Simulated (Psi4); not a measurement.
## Interaction calculation of CH$_{4}$AlFO$_{2}$ (part 1 of 2)

System: CH$_{4}$AlFO$_{2}$.
Method: SCAN/6-31G*, RKS, dispersion D3(BJ) (Psi4 1.11).

The geometry comes from this level: GFN2-xTB.

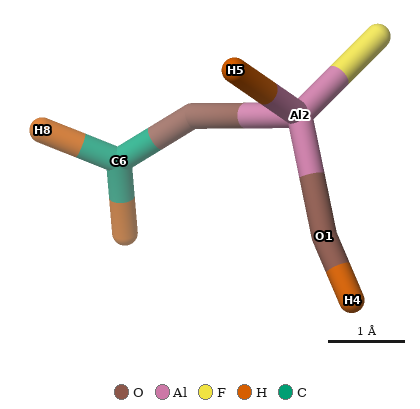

**Figure 1.** The structure (stick view, seen at a tilt; atoms are numbered from 1 in the order of the input). Sticks mark near contacts. Bond lengths as drawn: Al–F 1.66 Å, Al–H 1.52 Å, Al–O 1.65 to 1.87 Å, C–H 1.10 Å, C–O 1.21 Å and H–O 0.94 Å.

### The input (calc.py)
```python
import psi4

psi4.set_memory(1600000000)
psi4.set_num_threads(1)
psi4.set_output_file('psi4.out', False)

geom = psi4.geometry("""
0 1
O     -0.665160     1.697280     0.395550
Al     0.505370     0.648420     0.910110
F      0.584100     0.028670     2.446980
H     -1.299670     2.385920     0.269440
H      1.828660     0.895170     0.206130
--
0 1
C     -0.245720    -1.416080    -1.069660
O      0.184300    -0.927100    -0.051880
H      0.419550    -1.918280    -1.783150
H     -1.311440    -1.393990    -1.323510
symmetry c1
no_reorient
no_com
""")

psi4.set_options({
    'basis_guess': 'true',
})

E, wfn = psi4.energy('scan-d3bj2b/6-31G*', bsse_type='cp', molecule=geom, return_wfn=True)
print(f'scan-d3bj2b/6-31G* energy: {E:.10f} Eh')
for k, v in sorted(psi4.core.scalar_variables().items()):
    print(f'{k:45s} {v:18.10f}')
```

Launch command:
```bash
python calc.py
```

### Log
```
Psi4 1.11 release

  //>>>>>>>>>>>>>>>>>>>>>>>>>>>>>>>>>>>//
  //   ManyBody Setup: N-Body Levels 2 //
  //<<<<<<<<<<<<<<<<<<<<<<<<<<<<<<<<<<<//

    Model chemistry "(auto)" (§A):          3
        Number of 1-body computations:      2 (nocp: 0, cp: 2, vmfc_compute: 0)
        Number of 2-body computations:      1 (nocp: 0, cp: 1, vmfc_compute: 0)

    -----------------------------------------------------------------------
                               Psi4 1.11 release

    h
    h
    h

    -----------------------------------------------------------------------

    Memory:     1.5 GiB
    Threads:    1
                ecpint, einsums, f̶o̶r̶t̶e̶, gauxc, gcp, g̶d̶m̶a̶, geometric, g̶p̶u̶_̶d̶f̶c̶c̶,
                i̶n̶t̶e̶g̶r̶a̶t̶o̶r̶x̶x̶, i̶p̶i̶, libefp, m̶d̶i̶, m̶p̶2̶d̶, m̶r̶c̶c̶, ooo,
                o̶p̶e̶n̶f̶e̶r̶m̶i̶o̶n̶p̶s̶i̶4̶, pcmsolver, p̶s̶i̶4̶f̶o̶c̶k̶c̶i̶, p̶s̶i̶x̶a̶s̶,
                p̶y̶e̶i̶n̶s̶u̶m̶s̶, r̶e̶s̶p̶, s̶i̶m̶i̶n̶t̶, s̶n̶s̶m̶p̶2̶,
                v̶2̶r̶d̶m̶_̶c̶a̶s̶s̶c̶f̶

  //>>>>>>>>>>>>>>>>>>>>>>>>>>>>>>>>>>>//
  //       Guess SCF, 3-21g Basis      //
  //<<<<<<<<<<<<<<<<<<<<<<<<<<<<<<<<<<<//

   => Loading Basis Set <=

    Name: 3-21G
    Role: ORBITAL
    Keyword: BASIS

         ---------------------------------------------------------
                           SCF Castup computation                     => SCAN-D3(BJ): Empirical Dispersion <=

        s6 =       1.000000
        s8 =       0.000000
        a1 =       0.538000
        a2 =       5.420000

         ---------------------------------------------------------
                                   SCF
                              RKS Reference
                        1 Threads,   1525 MiB Core
         ---------------------------------------------------------

  ==> Geometry <==

    Molecular point group: c1
    Full point group: C1

    Geometry (in Bohr), charge = 0, multiplicity = 1:

       Center              X                  Y                   Z               Mass
    ------------   -----------------  -----------------  -----------------  -----------------
      Gh(O)          -1.256970229610     3.207394358217     0.747481168925    15.994914619570
      Gh(AL)          0.955010892023     1.225336214269     1.719858644040    26.981538530000
      Gh(F)           1.103789029880     0.054178448017     4.624122034473    18.998403162730
      Gh(H)          -2.456020353474     4.508735357252     0.509167807243     1.007825032230
      Gh(H)           3.455666576580     1.691626135726     0.389529246241     1.007825032230
         C           -0.464343503547    -2.676003371738    -2.021364447357    12.000000000000
         O            0.348276524922    -1.751965090912    -0.098038991389    15.994914619570
         H            0.792834595936    -3.625023831943    -3.369665140610     1.007825032230
         H           -2.478262429970    -2.634259321627    -2.501071424305     1.007825032230

  Running in c1 symmetry.

  Rotational constants: A =      0.17331  B =      0.08106  C =      0.05978 [cm^-1]
  Rotational constants: A =   5195.60558  B =   2430.06359  C =   1792.01645 [MHz]
  Nuclear repulsion =   31.302635553335374

  Charge       = 0
  Multiplicity = 1
  Electrons    = 16
  Nalpha       = 8
  Nbeta        = 8

  ==> Algorithm <==

  SCF Algorithm Type is DF.
  DIIS enabled.
  MOM disabled.
  Fractional occupation disabled.
  Guess Type is SAD.
  Energy threshold   = 1.00e-06
  Density threshold  = 1.00e-06
  Integral threshold = 1.00e-12

  ==> Primary Basis <==

  Basis Set: 3-21G
    Blend: 3-21G
    Number of shells: 35
    Number of basis functions: 57
    Number of Cartesian functions: 57
    Spherical Harmonics?: false
    Max angular momentum: 1

  ==> DFT Potential <==

   => LibXC <=

    Version 7.1.2

   => Composite Functional: SCAN-D3BJ2B <=

    Deriv               =              1
    GGA                 =           TRUE
    Meta                =           TRUE

    Exchange Hybrid     =          FALSE
    MP2 Hybrid          =          FALSE

   => Exchange Functionals <=

    1.0000   XC_MGGA_X_SCAN

   => Correlation Functionals <=

    1.0000   XC_MGGA_C_SCAN

   => LibXC Density Thresholds  <==

    XC_MGGA_C_SCAN:  1.00E-15
    XC_MGGA_X_SCAN:  1.00E-15

   => Molecular Quadrature <=

    Radial Scheme          =       TREUTLER
    Pruning Scheme         =           NONE
    Nuclear Scheme         =       TREUTLER

    Blocking Scheme        =         OCTREE
    BS radius alpha        =              1
    Pruning alpha          =              1
    Radial Points          =             75
    Spherical Points       =            302
    Total Points           =         195237
    Total Blocks           =           1512
    Max Points             =            256
    Max Functions          =             54
    Weights Tolerance      =       1.00E-15

   => Loading Basis Set <=

    Name: (3-21G AUX)
    Role: JKFIT
    Keyword: DF_BASIS_SCF

  ==> Integral Setup <==

  DFHelper Memory: AOs need 0.018 GiB; user supplied 0.578 GiB.
  SCF_SUBTYPE=INCORE selected. In-core MEM_DF algorithm will be used.
  Using in-core AOs.

  ==> MemDFJK: Density-Fitted J/K Matrices <==

    J tasked:                   Yes
    K tasked:                    No
    wK tasked:                   No
    Memory [MiB]:               591
    Algorithm:                 Core
    Schwarz Cutoff:           1E-12
    Mask sparsity (%):       5.4171
    Fitting Condition:        1E-10

   => Auxiliary Basis Set <=

  Basis Set: (3-21G AUX)
    Blend: DEF2-UNIVERSAL-JKFIT
    Number of shells: 162
    Number of basis functions: 603
    Number of Cartesian functions: 603
    Spherical Harmonics?: false
    Max angular momentum: 4

  Cached 100.0% of DFT collocation blocks in 0.540 [GiB].

  Minimum eigenvalue in the overlap matrix is 3.9499529338E-02.
  Reciprocal condition number of the overlap matrix is 1.0603942157E-02.
    Using symmetric orthogonalization.

  ==> Pre-Iterations <==

  SCF Guess: Superposition of Atomic Densities via on-the-fly atomic UHF (no occupation information).

   -------------------------
    Irrep   Nso     Nmo
   -------------------------
     A         57      57
   -------------------------
    Total      57      57
   -------------------------

  ==> Iterations <==

                           Total Energy        Delta E     RMS |[F,P]|

   @DF-RKS iter SAD:  -113.46215104581462   -1.13462e+02   0.00000e+00
   @DF-RKS iter   1:  -113.76407334024036   -3.01922e-01   6.45339e-03 ADIIS/DIIS
   @DF-RKS iter   2:  -113.60112834978658    1.62945e-01   1.28226e-02 ADIIS/DIIS
   @DF-RKS iter   3:  -113.81015066491298   -2.09022e-01   2.48860e-03 ADIIS/DIIS
   @DF-RKS iter   4:  -113.81974006279901   -9.58940e-03   2.72842e-04 ADIIS/DIIS
   @DF-RKS iter   5:  -113.81986914377909   -1.29081e-04   3.61333e-05 DIIS
   @DF-RKS iter   6:  -113.81987162022095   -2.47644e-06   1.19329e-05 DIIS
   @DF-RKS iter   7:  -113.81987182113218   -2.00911e-07   8.94847e-07 DIIS
  Energy and wave function converged.

  ==> Post-Iterations <==

   Electrons on quadrature grid:
      Ntotal   =   15.9999971092 ; deviation = -2.891e-06

    Orbital Energies [Eh]
    ---------------------

    Doubly Occupied:

       1A    -18.909365     2A    -10.093405     3A     -1.056630
       4A     -0.614213     5A     -0.477511     6A     -0.414491
       7A     -0.382517     8A     -0.233627

    Virtual:

       9A     -0.076444    10A      0.085766    11A      0.107250
      12A      0.134016    13A      0.140546    14A      0.169857
      15A      0.204972    16A      0.314940    17A      0.344276
      18A      0.448872    19A      0.482968    20A      0.617647
      21A      0.681590    22A      0.697299    23A      0.725232
      24A      0.783768    25A      0.817017    26A      0.862749
      27A      0.931028    28A      0.950440    29A      0.998289
      30A      1.007232    31A      1.056986    32A      1.256577
      33A      1.285303    34A      1.371646    35A      1.438423
      36A      1.528283    37A      1.614208    38A      1.722842
      39A      2.064500    40A      2.455910    41A      2.711190
      42A      3.007567    43A      3.693691    44A      4.355278
      45A      5.384060    46A      6.508750    47A      6.533647
      48A      6.971609    49A      8.566693    50A      8.589161
      51A      8.779945    52A     11.064881    53A     11.132361
      54A     11.147140    55A     33.899171    56A     43.672555
      57A     87.961154

    Final Occupation by Irrep:
              A
    DOCC [     8 ]
    NA   [     8 ]
    NB   [     8 ]

  @DF-RKS Final Energy:  -113.81987182113218

   => Energetics <=

    Nuclear Repulsion Energy =             31.3026355533353744
    One-Electron Energy =                -216.3934709208562310
    Two-Electron Energy =                  85.8495178048537753
    DFT Exchange-Correlation Energy =     -14.5783219038184662
    Empirical Dispersion Energy =          -0.0002323546466233
    VV10 Nonlocal Energy =                  0.0000000000000000
    Total Energy =                       -113.8198718211321818

Computation Completed

  //>>>>>>>>>>>>>>>>>>>>>>>>>>>>>>>>>>>//
  //            SCAN-D3BJ2B            //
  //<<<<<<<<<<<<<<<<<<<<<<<<<<<<<<<<<<<//

   => Loading Basis Set <=

    Name: 6-31G*
    Role: ORBITAL
    Keyword: BASIS

   => SCAN-D3(BJ): Empirical Dispersion <=

        s6 =       1.000000
        s8 =       0.000000
        a1 =       0.538000
        a2 =       5.420000

         ---------------------------------------------------------
                                   SCF
                              RKS Reference
                        1 Threads,   1525 MiB Core
         ---------------------------------------------------------

  ==> Primary Basis <==

  Basis Set: 6-31G*
    Blend: 6-31G*
    Number of shells: 40
    Number of basis functions: 87
    Number of Cartesian functions: 87
    Spherical Harmonics?: false
    Max angular momentum: 2

   => Molecular Quadrature <=

    Radial Scheme          =       TREUTLER
    Pruning Scheme         =           NONE
    Nuclear Scheme         =       TREUTLER

    Blocking Scheme        =         OCTREE
    BS radius alpha        =              1
    Pruning alpha          =              1
    Radial Points          =             75
    Spherical Points       =            302
    Total Points           =         195512
    Total Blocks           =           1513
    Max Points             =            256
    Max Functions          =             85
    Weights Tolerance      =       1.00E-15

   => Loading Basis Set <=

    Name: (6-31G* AUX)
    Role: JKFIT
    Keyword: DF_BASIS_SCF

  Computing basis projection from 3-21G to 6-31G*

  ==> Integral Setup <==

  DFHelper Memory: AOs need 0.035 GiB; user supplied 0.199 GiB.
  SCF_SUBTYPE=INCORE selected. In-core MEM_DF algorithm will be used.
  Using in-core AOs.

  ==> MemDFJK: Density-Fitted J/K Matrices <==

    J tasked:                   Yes
    K tasked:                    No
    wK tasked:                   No
    Memory [MiB]:               204
    Algorithm:                 Core
    Schwarz Cutoff:           1E-12
    Mask sparsity (%):       1.5061
    Fitting Condition:        1E-10

   => Auxiliary Basis Set <=

  Basis Set: (6-31G* AUX)
    Blend: CC-PVDZ-JKFIT
    Number of shells: 168
    Number of basis functions: 554
    Number of Cartesian functions: 554
    Spherical Harmonics?: false
    Max angular momentum: 3

  Cached 100.0% of DFT collocation blocks in 0.918 [GiB].

  Minimum eigenvalue in the overlap matrix is 6.1911062329E-03.
  Reciprocal condition number of the overlap matrix is 9.8746030142E-04.
    Using symmetric orthogonalization.

  ==> Pre-Iterations <==

  SCF Guess: Orbitals guess was supplied from a previous computation.

   -------------------------
    Irrep   Nso     Nmo
   -------------------------
     A         87      87
   -------------------------
    Total      87      87
   -------------------------

  ==> Iterations <==

                           Total Energy        Delta E     RMS |[F,P]|

   @DF-RKS iter   0:  -114.38121066356004   -1.14381e+02   7.69863e-03
   @DF-RKS iter   1:  -114.44524012164010   -6.40295e-02   1.28155e-03 ADIIS/DIIS
   @DF-RKS iter   2:  -114.44412535111586    1.11477e-03   1.40604e-03 ADIIS/DIIS
   @DF-RKS iter   3:  -114.44884500719213   -4.71966e-03   7.03122e-04 ADIIS/DIIS
   @DF-RKS iter   4:  -114.45035015835113   -1.50515e-03   9.91084e-05 DIIS
   @DF-RKS iter   5:  -114.45038558224269   -3.54239e-05   8.82663e-06 DIIS
   @DF-RKS iter   6:  -114.45038585401379   -2.71771e-07   4.13639e-07 DIIS
  Energy and wave function converged.

  ==> Post-Iterations <==

   Electrons on quadrature grid:
      Ntotal   =   16.0000093484 ; deviation = 9.348e-06

    Final Occupation by Irrep:
              A
    DOCC [     8 ]
    NA   [     8 ]
    NB   [     8 ]

  @DF-RKS Final Energy:  -114.45038585401379

   => Energetics <=

    Nuclear Repulsion Energy =             31.3026355533353744
    One-Electron Energy =                -217.4312386100194772
    Two-Electron Energy =                  86.3195599511677756
    DFT Exchange-Correlation Energy =     -14.6411103938508234
    Empirical Dispersion Energy =          -0.0002323546466233
    VV10 Nonlocal Energy =                  0.0000000000000000
    Total Energy =                       -114.4503858540137884

Computation Completed

Properties will be evaluated at   0.000000,   0.000000,   0.000000 [a0]

Properties computed using the SCF density matrix

 Multipole Moments:

 ------------------------------------------------------------------------------------
     Multipole            Electronic (a.u.)      Nuclear  (a.u.)        Total (a.u.)
 ------------------------------------------------------------------------------------

 L = 1.  Multiply by 2.5417464519 to convert [e a0] to [Debye]
 Dipole X            :          1.3474832           -1.6852767           -0.3377935
 Dipole Y            :         35.9153721          -36.3310241           -0.4156521
 Dipole Z            :         17.9800192          -18.7832352           -0.8032160
 Magnitude           :                                                    0.9654154
```

The Psi4 run behind this (9 atoms in its input) took 57 s (wall time) on one thread of AMD EPYC 7R43 (Zen 3). The host was shared, so the time is rough.
